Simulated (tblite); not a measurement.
**Geometry relaxation, with input and output: C4H12PSi2 (part 1 of 2)**

- system: C4H12PSi2, multiplicity 2
- method: GFN2-xTB geometry optimisation, gas phase (tblite 0.8.0)

It belongs to a series of runs on one base structure; here: H removed from Si.

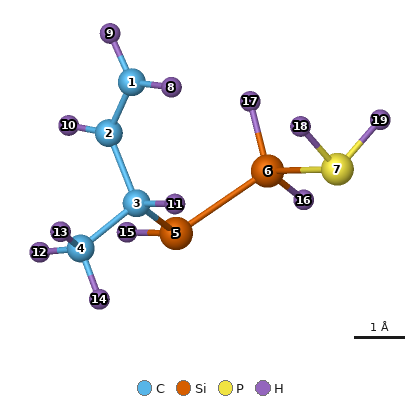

Figure 1. The structure as given in the input (ball-and-stick view, seen at a tilt; atoms are numbered from 1 in the order of the input). Bond lengths as drawn: C–C 1.34 to 1.54 Å, C–H 1.08 to 1.11 Å, C–Si 1.89 Å, H–P 1.41 Å, H–Si 1.48 to 1.49 Å, P–Si 2.22 Å and Si–Si 2.29 Å.

Key numbers:

- outcome: converged
- total energy: −559.4923 eV
- hardware: 1 CPU thread, shared host
- wall time: 0.98 s
- peak memory: 0.18 GiB

The input:
```
{"job": {"kind": "relax", "xc": "GFN2-xTB", "basis": "xTB"}, "charge": 0, "multiplicity": 2}
C     -0.932900     1.966500    -0.573600
C     -1.228500     0.672000    -0.725700
C     -0.968700    -0.376600     0.359800
C     -2.323300    -0.975700     0.770200
Si     0.291300    -1.683100    -0.167600
Si     2.345900    -0.719000    -0.478200
P      2.974600     0.407800     1.333300
H     -0.501500     2.371000     0.344100
H     -1.144400     2.669600    -1.372600
H     -1.678100     0.331400    -1.646600
H     -0.562100     0.115300     1.243600
H     -2.811300    -1.518700    -0.046900
H     -3.018200    -0.203800     1.135100
H     -2.188700    -1.697100     1.598500
H     -0.181000    -2.380400    -1.398000
H      3.372300    -1.762500    -0.718800
H      2.348100     0.238300    -1.611000
H      2.100800     1.500700     1.172000
H      4.096100     1.053600     0.775000
```

The first line tells a small driver script what to run in tblite; the rest is the geometry in Å.

Command:
```bash
OMP_NUM_THREADS=1 python <driver script> task.json out
```

Output:
```
step      E/eV     max force
  0    -559.26159    1.543
  1    -559.33039    0.561
  2    -559.35403    0.522
  3    -559.36509    0.266
  4    -559.37732    0.330
  5    -559.38982    0.281
  6    -559.39588    0.231
  7    -559.40150    0.165
  8    -559.40721    0.234
  9    -559.41313    0.196
 10    -559.41920    0.248
 11    -559.42646    0.243
 12    -559.43478    0.345
 13    -559.44205    0.298
 14    -559.44630    0.120
 15    -559.44861    0.114
 16    -559.45043    0.135
 17    -559.45246    0.156
 18    -559.45473    0.106
 19    -559.45681    0.109
 20    -559.45832    0.096
 21    -559.45936    0.084
 22    -559.46020    0.075
 23    -559.46108    0.065
 24    -559.46221    0.088
 25    -559.46360    0.120
 26    -559.46495    0.106
 27    -559.46594    0.067
 28    -559.46658    0.061
 29    -559.46707    0.058
 30    -559.46758    0.058
 31    -559.46802    0.048
 32    -559.46836    0.041
 33    -559.46868    0.044
 34    -559.46908    0.050
 35    -559.46963    0.067
 36    -559.47026    0.060
 37    -559.47080    0.051
 38    -559.47124    0.054
 39    -559.47172    0.061
 40    -559.47236    0.081
 41    -559.47307    0.084
 42    -559.47371    0.055
 43    -559.47424    0.046
 44    -559.47476    0.069
 45    -559.47535    0.084
 46    -559.47593    0.069
 47    -559.47641    0.045
 48    -559.47686    0.049
 49    -559.47744    0.077
 50    -559.47819    0.086
 51    -559.47905    0.094
 52    -559.47980    0.071
 53    -559.48032    0.052
 54    -559.48073    0.056
 55    -559.48115    0.062
 56    -559.48155    0.072
 57    -559.48187    0.056
 58    -559.48218    0.050
 59    -559.48248    0.045
 60    -559.48303    0.061
 61    -559.48341    0.065
 62    -559.48392    0.045
 63    -559.48422    0.041
 64    -559.48445    0.035
 65    -559.48468    0.041
 66    -559.48494    0.047
 67    -559.48514    0.038
 68    -559.48527    0.021
 69    -559.48535    0.021
 70    -559.48545    0.023
 71    -559.48557    0.027
 72    -559.48567    0.023
 73    -559.48574    0.019
 74    -559.48582    0.021
 75    -559.48597    0.034
 76    -559.48614    0.039
 77    -559.48629    0.031
 78    -559.48639    0.029
 79    -559.48650    0.033
 80    -559.48665    0.034
 81    -559.48686    0.033
 82    -559.48705    0.030
 83    -559.48722    0.033
 84    -559.48741    0.035
 85    -559.48766    0.045
 86    -559.48794    0.045
 87    -559.48818    0.025
 88    -559.48830    0.040
 89    -559.48841    0.025
 90    -559.48849    0.024
 91    -559.48869    0.024
 92    -559.48881    0.024
 93    -559.48904    0.029
 94    -559.48921    0.035
 95    -559.48938    0.036
 96    -559.48955    0.038
 97    -559.48973    0.043
 98    -559.48993    0.033
 99    -559.49017    0.031
100    -559.49030    0.028
101    -559.49050    0.026
102    -559.49063    0.021
103    -559.49072    0.022
104    -559.49079    0.024
105    -559.49086    0.019
106    -559.49102    0.023
107    -559.49112    0.024
108    -559.49135    0.027
109    -559.49161    0.035
110    -559.49190    0.031
111    -559.49207    0.048
112    -559.49209    0.038
113    -559.49221    0.016
114    -559.49224    0.016
115    -559.49233    0.011
116    -559.49235    0.009
```

Trajectory as extended XYZ (Å, eV, eV/Å), 25 of the 117 frames kept, from step=0 to step=116:
```
19
Properties=species:S:1:pos:R:3:forces:R:3 step=0 energy=-559.26159
C    -0.9329    1.9665   -0.5736   -0.1800  -0.6160  -0.0920
C    -1.2285    0.6720   -0.7257    0.7020   0.3290   0.9870
C    -0.9687   -0.3766    0.3598   -1.2640   0.7370  -0.4910
C    -2.3233   -0.9757    0.7702   -0.2320  -0.4100   0.5020
Si    0.2913   -1.6831   -0.1676    0.3730  -0.4210  -0.4620
Si    2.3459   -0.7190   -0.4782    0.0360  -0.0420  -0.4520
P     2.9746    0.4078    1.3333    0.1610   0.4520   0.2730
H    -0.5015    2.3710    0.3441   -0.1530  -0.2140  -0.4250
H    -1.1444    2.6696   -1.3726    0.1020  -0.0650   0.2680
H    -1.6781    0.3314   -1.6466    0.0190  -0.1430   0.0810
H    -0.5621    0.1153    1.2436    0.0540   0.2660   0.0440
H    -2.8113   -1.5187   -0.0469    0.2080   0.2300   0.0960
H    -3.0182   -0.2038    1.1351    0.2830  -0.1620  -0.2320
H    -2.1887   -1.6971    1.5985   -0.0030   0.3150  -0.3840
H    -0.1810   -2.3804   -1.3980   -0.0430   0.1010   0.2280
H     3.3723   -1.7625   -0.7188   -0.1360   0.2840   0.0400
H     2.3481    0.2383   -1.6110    0.1970  -0.1500   0.0170
H     2.1008    1.5007    1.1720    0.4330  -0.3500  -0.1050
H     4.0961    1.0536    0.7750   -0.5600  -0.1410   0.1060
19
Properties=species:S:1:pos:R:3:forces:R:3 step=5 energy=-559.38982
C    -0.9358    1.9481   -0.5760    0.0950   0.2230   0.0730
C    -1.2150    0.6655   -0.6973   -0.0320  -0.2490   0.1010
C    -1.0072   -0.3642    0.3658    0.0560   0.0980  -0.1040
C    -2.3378   -0.9834    0.7806    0.0210  -0.0650   0.0790
Si    0.2959   -1.6744   -0.1907    0.0020   0.0420  -0.0370
Si    2.3466   -0.7058   -0.4951   -0.0410   0.0690   0.0360
P     2.9766    0.4028    1.3616   -0.0500  -0.1030  -0.0380
H    -0.5062    2.3562    0.3222    0.0650   0.0010   0.1120
H    -1.1323    2.6625   -1.3566    0.0130  -0.0310  -0.0770
H    -1.6623    0.3156   -1.6109   -0.1050  -0.1840  -0.1840
H    -0.5751    0.1412    1.2314    0.0000   0.0920   0.1950
H    -2.8014   -1.5064   -0.0513   -0.0080  -0.0100  -0.0280
H    -3.0178   -0.2064    1.1239   -0.0670  -0.0130   0.0140
H    -2.1798   -1.6936    1.5917   -0.0660   0.0250  -0.0460
H    -0.1985   -2.3808   -1.3891   -0.0900   0.0150   0.0370
H     3.3698   -1.7323   -0.7177    0.0550   0.0530  -0.0080
H     2.3845    0.2309   -1.6268    0.1870   0.0430  -0.0920
H     2.1427    1.4806    1.1517   -0.0250   0.0130  -0.0180
H     4.0434    1.0528    0.7751   -0.0080  -0.0190  -0.0150
19
Properties=species:S:1:pos:R:3:forces:R:3 step=10 energy=-559.41920
C    -0.9244    1.9421   -0.5704   -0.0370  -0.1120  -0.0920
C    -1.2217    0.6566   -0.6946    0.0290   0.0420   0.0480
C    -1.0091   -0.3461    0.3870   -0.0090  -0.0950   0.0600
C    -2.3401   -0.9845    0.7849   -0.0100   0.0220  -0.0150
Si    0.2951   -1.6485   -0.2066   -0.0380   0.0850   0.0930
Si    2.3422   -0.6797   -0.5150    0.0390  -0.0240  -0.1540
P     2.9604    0.3809    1.3629   -0.0380   0.0510  -0.0580
H    -0.4916    2.3448    0.3372   -0.0650  -0.0830  -0.1450
H    -1.1156    2.6450   -1.3644    0.0630   0.0240   0.0210
H    -1.6678    0.2664   -1.6085    0.0820   0.1500   0.1790
H    -0.5936    0.1717    1.2644   -0.0620  -0.0710  -0.0900
H    -2.7942   -1.5020   -0.0576    0.0440  -0.0070  -0.0110
H    -3.0361   -0.2181    1.1227   -0.0210   0.0010   0.0210
H    -2.1940   -1.6988    1.5897   -0.0130  -0.0390   0.0320
H    -0.2429   -2.3754   -1.3736   -0.0630   0.0430   0.0310
H     3.3832   -1.6946   -0.7180    0.0180  -0.0200   0.0060
H     2.4725    0.2398   -1.6607    0.1040   0.0500  -0.0020
H     2.1512    1.4709    1.1401   -0.1370   0.0410   0.0570
H     4.0167    1.0386    0.7728    0.1140  -0.0580   0.0170
19
Properties=species:S:1:pos:R:3:forces:R:3 step=14 energy=-559.44630
C    -0.9145    1.9257   -0.5823    0.0400   0.0770   0.0160
C    -1.2231    0.6461   -0.6793   -0.0050  -0.0810   0.0810
C    -1.0195   -0.3384    0.4182   -0.0260  -0.0700  -0.0200
C    -2.3475   -0.9876    0.7918   -0.0660  -0.0880   0.0480
Si    0.2939   -1.6114   -0.2043    0.0760  -0.0240  -0.0160
Si    2.3462   -0.6583   -0.5761    0.0210   0.0330   0.0280
P     2.9300    0.3764    1.3355   -0.0500  -0.0550  -0.0470
H    -0.4872    2.3166    0.3260    0.0380   0.0890   0.0190
H    -1.0825    2.6305   -1.3759    0.0210   0.0250  -0.0710
H    -1.6643    0.2460   -1.5810   -0.0420   0.0210  -0.0590
H    -0.6232    0.1842    1.2948    0.0160  -0.0060   0.0050
H    -2.7757   -1.5007   -0.0649   -0.0270  -0.0290  -0.0440
H    -3.0590   -0.2350    1.1271   -0.0120   0.0350  -0.0090
H    -2.2192   -1.7117    1.5922    0.0370  -0.0250   0.0240
H    -0.3065   -2.3511   -1.3408    0.0060   0.0780   0.0790
H     3.4041   -1.6658   -0.7173   -0.0190  -0.0980  -0.0180
H     2.5974    0.2670   -1.6977    0.0080   0.0450  -0.0300
H     2.1147    1.4731    1.1480    0.0430   0.0350  -0.0320
H     4.0262    1.0038    0.7786   -0.0580   0.0390   0.0460
19
Properties=species:S:1:pos:R:3:forces:R:3 step=19 energy=-559.45681
C    -0.9033    1.9249   -0.5825    0.0080  -0.0130  -0.0010
C    -1.2259    0.6440   -0.6681    0.0060   0.0170   0.0170
C    -1.0286   -0.3475    0.4280    0.0500   0.0390  -0.0280
C    -2.3589   -1.0040    0.7972    0.0850   0.0350  -0.0400
Si    0.3133   -1.5994   -0.1984   -0.0680   0.0760   0.0390
Si    2.3597   -0.6466   -0.6031   -0.0040  -0.0110  -0.0300
P     2.9065    0.3687    1.3205    0.0040   0.0150   0.0530
H    -0.4755    2.3343    0.3208    0.0050  -0.0040  -0.0510
H    -1.0623    2.6203   -1.3911    0.0220  -0.0530   0.0240
H    -1.6708    0.2510   -1.5761    0.0140   0.0370   0.0630
H    -0.6321    0.1779    1.3044   -0.0380  -0.0270   0.0030
H    -2.7793   -1.5107   -0.0699   -0.0110  -0.0320   0.0650
H    -3.0666   -0.2416    1.1252    0.0060  -0.0730   0.0040
H    -2.2229   -1.7261    1.6000   -0.0330   0.0130  -0.0470
H    -0.3281   -2.3240   -1.3133    0.0050  -0.0220  -0.0320
H     3.3976   -1.6837   -0.7231   -0.0500  -0.0160  -0.0260
H     2.6402    0.2865   -1.7156    0.0040  -0.0150  -0.0030
H     2.1150    1.4824    1.1399   -0.0150   0.0120  -0.0440
H     4.0119    1.0030    0.7976    0.0080   0.0200   0.0360
19
Properties=species:S:1:pos:R:3:forces:R:3 step=24 energy=-559.46221
C    -0.8924    1.9258   -0.5826    0.0120  -0.0120  -0.0110
C    -1.2243    0.6475   -0.6568   -0.0010   0.0710  -0.0420
C    -1.0283   -0.3445    0.4326   -0.0560   0.0160   0.0610
C    -2.3534   -1.0105    0.7935   -0.0630  -0.0260   0.0170
Si    0.3123   -1.5813   -0.1958    0.0380  -0.0450  -0.0350
Si    2.3617   -0.6407   -0.6156    0.0070   0.0130   0.0070
P     2.8931    0.3700    1.3207   -0.0060   0.0450  -0.0220
H    -0.4619    2.3460    0.3112    0.0440   0.0090   0.0220
H    -1.0471    2.6067   -1.4014    0.0030   0.0190  -0.0190
H    -1.6745    0.2610   -1.5623   -0.0160  -0.0220  -0.0010
H    -0.6439    0.1731    1.3163    0.0050   0.0250   0.0370
H    -2.7816   -1.5268   -0.0621    0.0360  -0.0060  -0.0560
H    -3.0694   -0.2602    1.1252   -0.0200   0.0220   0.0010
H    -2.2260   -1.7325    1.5941    0.0570  -0.0450   0.0490
H    -0.3339   -2.3136   -1.3043    0.0090  -0.0170  -0.0260
H     3.3778   -1.7002   -0.7359   -0.0440   0.0140  -0.0140
H     2.6633    0.2914   -1.7262   -0.0040  -0.0360   0.0250
H     2.1113    1.4892    1.1208   -0.0220  -0.0160  -0.0220
H     4.0072    1.0089    0.8211    0.0200  -0.0110   0.0280
19
Properties=species:S:1:pos:R:3:forces:R:3 step=29 energy=-559.46707
C    -0.8740    1.9305   -0.5864    0.0090   0.0060   0.0030
C    -1.2253    0.6566   -0.6445   -0.0300  -0.0400   0.0290
C    -1.0378   -0.3367    0.4480    0.0100  -0.0110  -0.0250
C    -2.3575   -1.0239    0.7963    0.0300   0.0030   0.0130
Si    0.3108   -1.5662   -0.2007   -0.0300   0.0040   0.0130
Si    2.3609   -0.6300   -0.6242   -0.0290  -0.0100   0.0220
P     2.8762    0.3803    1.3163   -0.0160  -0.0150   0.0000
H    -0.4337    2.3565    0.3014    0.0230  -0.0030  -0.0210
H    -1.0265    2.5995   -1.4164    0.0240   0.0240   0.0190
H    -1.6828    0.2655   -1.5445   -0.0220  -0.0020  -0.0080
H    -0.6601    0.1763    1.3390   -0.0050  -0.0050  -0.0230
H    -2.7693   -1.5441   -0.0670    0.0360   0.0300   0.0110
H    -3.0823   -0.2799    1.1263   -0.0210  -0.0460  -0.0010
H    -2.2150   -1.7482    1.5959   -0.0050   0.0200  -0.0140
H    -0.3380   -2.3084   -1.3041    0.0140   0.0180   0.0030
H     3.3454   -1.7134   -0.7543    0.0230  -0.0170   0.0170
H     2.6918    0.2875   -1.7338   -0.0080   0.0210  -0.0140
H     2.0969    1.4952    1.0902    0.0060   0.0200  -0.0150
H     4.0107    1.0122    0.8549   -0.0080   0.0000  -0.0080
19
Properties=species:S:1:pos:R:3:forces:R:3 step=34 energy=-559.46908
C    -0.8655    1.9303   -0.5878    0.0060  -0.0060  -0.0060
C    -1.2327    0.6595   -0.6395    0.0180   0.0330  -0.0280
C    -1.0410   -0.3340    0.4507    0.0020   0.0270   0.0080
C    -2.3542   -1.0284    0.7991   -0.0110  -0.0040  -0.0160
Si    0.3048   -1.5634   -0.1988    0.0180   0.0110   0.0240
Si    2.3551   -0.6313   -0.6226    0.0360   0.0000  -0.0340
P     2.8653    0.3852    1.3155   -0.0080   0.0090   0.0010
H    -0.4124    2.3581    0.2927    0.0150  -0.0390   0.0070
H    -1.0122    2.6042   -1.4153   -0.0010  -0.0170   0.0000
H    -1.6956    0.2689   -1.5382   -0.0230   0.0210   0.0230
H    -0.6636    0.1780    1.3410    0.0190   0.0160   0.0030
H    -2.7534   -1.5453   -0.0699   -0.0160  -0.0400  -0.0150
H    -3.0939   -0.2997    1.1277    0.0000   0.0150   0.0080
H    -2.2079   -1.7521    1.5964    0.0030  -0.0270   0.0080
H    -0.3326   -2.3023   -1.3077   -0.0190   0.0000  -0.0210
H     3.3358   -1.7216   -0.7542   -0.0030   0.0260   0.0260
H     2.6913    0.2875   -1.7346   -0.0210  -0.0210   0.0280
H     2.0949    1.5031    1.0723    0.0030   0.0140  -0.0030
H     4.0079    1.0126    0.8658   -0.0160  -0.0200  -0.0140
19
Properties=species:S:1:pos:R:3:forces:R:3 step=39 energy=-559.47172
C    -0.8473    1.9297   -0.5919    0.0230  -0.0130   0.0050
C    -1.2381    0.6662   -0.6358   -0.0270  -0.0070   0.0230
C    -1.0460   -0.3237    0.4572   -0.0090  -0.0350  -0.0070
C    -2.3529   -1.0376    0.7985    0.0090  -0.0100   0.0090
Si    0.3013   -1.5540   -0.1923   -0.0060  -0.0150  -0.0480
Si    2.3534   -0.6319   -0.6280   -0.0310   0.0030   0.0520
P     2.8406    0.3931    1.3108   -0.0040   0.0230   0.0060
H    -0.3726    2.3399    0.2848    0.0300   0.0120   0.0070
H    -0.9901    2.6063   -1.4169   -0.0050  -0.0010  -0.0030
H    -1.7276    0.2813   -1.5214   -0.0160   0.0070  -0.0120
H    -0.6635    0.1902    1.3453   -0.0390  -0.0130  -0.0070
H    -2.7361   -1.5613   -0.0757   -0.0150   0.0140   0.0310
H    -3.1087   -0.3259    1.1309    0.0350   0.0100  -0.0330
H    -2.1999   -1.7646    1.5935    0.0150   0.0030  -0.0150
H    -0.3357   -2.2850   -1.3119   -0.0020   0.0220   0.0250
H     3.3319   -1.7225   -0.7397    0.0290   0.0010   0.0080
H     2.6920    0.2865   -1.7332    0.0050   0.0060  -0.0320
H     2.0934    1.5218    1.0464   -0.0070   0.0040  -0.0030
H     3.9962    1.0007    0.8720    0.0170  -0.0130  -0.0070
19
Properties=species:S:1:pos:R:3:forces:R:3 step=44 energy=-559.47476
C    -0.8190    1.9240   -0.5935   -0.0230   0.0100   0.0100
C    -1.2528    0.6739   -0.6272    0.0170  -0.0220  -0.0130
C    -1.0527   -0.3224    0.4579    0.0070   0.0040  -0.0150
C    -2.3484   -1.0520    0.7983   -0.0110  -0.0020  -0.0150
Si    0.2960   -1.5469   -0.1970    0.0020   0.0110   0.0230
Si    2.3481   -0.6309   -0.6190    0.0340   0.0170  -0.0250
P     2.8140    0.4138    1.3127    0.0120  -0.0030   0.0050
H    -0.3141    2.3208    0.2741    0.0160  -0.0050  -0.0380
H    -0.9678    2.6052   -1.4146    0.0140  -0.0050   0.0230
H    -1.7717    0.3038   -1.5029   -0.0090   0.0110   0.0060
H    -0.6780    0.1956    1.3462    0.0020  -0.0430   0.0160
H    -2.7272   -1.5793   -0.0738   -0.0200  -0.0140  -0.0280
H    -3.1106   -0.3461    1.1234   -0.0070   0.0050   0.0380
H    -2.1828   -1.7802    1.5886   -0.0170   0.0220   0.0280
H    -0.3429   -2.2624   -1.3174   -0.0370  -0.0320  -0.0490
H     3.3359   -1.7176   -0.7165   -0.0020   0.0310   0.0120
H     2.6846    0.2795   -1.7364    0.0030  -0.0270   0.0160
H     2.0895    1.5482    1.0147    0.0140   0.0230  -0.0060
H     3.9898    0.9822    0.8750    0.0060   0.0190   0.0120
19
Properties=species:S:1:pos:R:3:forces:R:3 step=48 energy=-559.47686
C    -0.8076    1.9189   -0.5920    0.0320  -0.0040  -0.0220
C    -1.2582    0.6746   -0.6244   -0.0090   0.0310   0.0150
C    -1.0571   -0.3256    0.4561   -0.0130  -0.0150   0.0000
C    -2.3500   -1.0611    0.7948   -0.0120   0.0130   0.0170
Si    0.2931   -1.5446   -0.2033   -0.0110  -0.0310  -0.0360
Si    2.3482   -0.6272   -0.6153   -0.0190  -0.0020   0.0200
P     2.8009    0.4292    1.3145   -0.0010   0.0080  -0.0290
H    -0.2718    2.3072    0.2594    0.0080  -0.0230   0.0230
H    -0.9519    2.6046   -1.4085   -0.0240   0.0140  -0.0280
H    -1.8022    0.3203   -1.4914    0.0070  -0.0080   0.0170
H    -0.6880    0.1862    1.3507    0.0240  -0.0290  -0.0140
H    -2.7288   -1.5921   -0.0770   -0.0070   0.0160   0.0370
H    -3.1106   -0.3560    1.1270   -0.0240  -0.0080  -0.0080
H    -2.1778   -1.7819    1.5911   -0.0280  -0.0090  -0.0130
H    -0.3565   -2.2532   -1.3280    0.0110   0.0000   0.0010
H     3.3437   -1.7053   -0.6973    0.0140  -0.0050   0.0070
H     2.6837    0.2706   -1.7388    0.0170   0.0140  -0.0140
H     2.0926    1.5696    0.9957    0.0330   0.0080   0.0030
H     3.9884    0.9751    0.8790    0.0010   0.0290   0.0230
19
Properties=species:S:1:pos:R:3:forces:R:3 step=53 energy=-559.48032
C    -0.7706    1.9116   -0.5984   -0.0070  -0.0280   0.0150
C    -1.2715    0.6856   -0.6111   -0.0070  -0.0350   0.0040
C    -1.0688   -0.3339    0.4529    0.0110   0.0060   0.0140
C    -2.3583   -1.0742    0.7962   -0.0010  -0.0050   0.0060
Si    0.2818   -1.5477   -0.2253   -0.0060   0.0350   0.0070
Si    2.3422   -0.6227   -0.6086    0.0050  -0.0040  -0.0320
P     2.7751    0.4627    1.3087    0.0010   0.0080   0.0150
H    -0.1884    2.2722    0.2358   -0.0080   0.0010  -0.0170
H    -0.9286    2.6069   -1.4068    0.0110  -0.0340   0.0340
H    -1.8572    0.3516   -1.4583   -0.0130   0.0040  -0.0060
H    -0.6910    0.1567    1.3543    0.0450   0.0250   0.0020
H    -2.7351   -1.6128   -0.0703   -0.0280   0.0120  -0.0140
H    -3.1269   -0.3798    1.1317   -0.0020   0.0290  -0.0210
H    -2.1797   -1.7931    1.5921   -0.0050  -0.0190   0.0090
H    -0.3746   -2.2386   -1.3538    0.0140  -0.0170  -0.0340
H     3.3556   -1.6885   -0.6599   -0.0210  -0.0040   0.0060
H     2.6879    0.2582   -1.7449    0.0050   0.0020   0.0130
H     2.1120    1.6173    0.9559   -0.0090   0.0270  -0.0050
H     3.9863    0.9777    0.9025    0.0140  -0.0030   0.0030
```

Hardware: one thread of Arm Neoverse V2. The machine was shared with other jobs.
